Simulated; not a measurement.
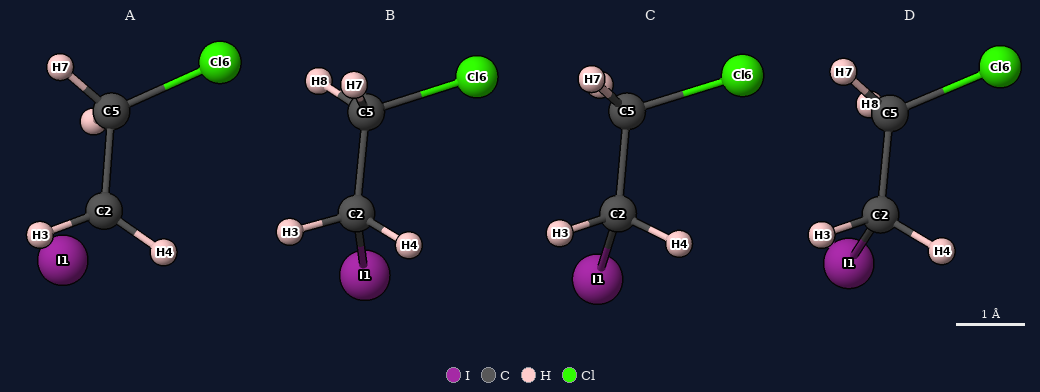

4 geometries from one relaxation of C2H4ClI (started from a transition state, displaced along its imaginary mode), in shuffled order. A ball-and-stick model, seen from a free direction.

Method: RKS PBE0-D4/def2-TZVP. Set-up: force threshold 0.005 eV/Å; at most 200 steps.

Q: Order the frames from highest to lowest energy.

A: A, D, C, B. They are steps 0, 2, 5, 12, at +1.957 eV, +0.444 eV, +0.109 eV relative to the last. The energy falls by 1.957 eV in 12 geometry steps. The largest force component goes from 2.1 to 0.0014 eV/Å. The atom that moves furthest after the best rigid fit is H8 (0.81 Å). Largest moves by element: H 0.81 Å, I 0.76 Å, Cl 0.53 Å, C 0.34 Å. Near-neighbour distances that change, for instance: I1–H8 2.503 → 3.179 Å, I1–C2 2.791 → 2.138 Å, I1–C5 3.303 → 3.063 Å, C5–H8 1.036 → 1.089 Å. New bonds form, among them: I1–C2 (2.79 → 2.14 Å). Among the angles between lasting bonds that change: C2–C5–H8 90.5° → 111.9°, H4–C2–C5 121.3° → 111.9°, C2–C5–H7 118.2° → 109.1°. Cost: 20 s on 4 threads of Intel Xeon 6975P-C, with other jobs on the host.
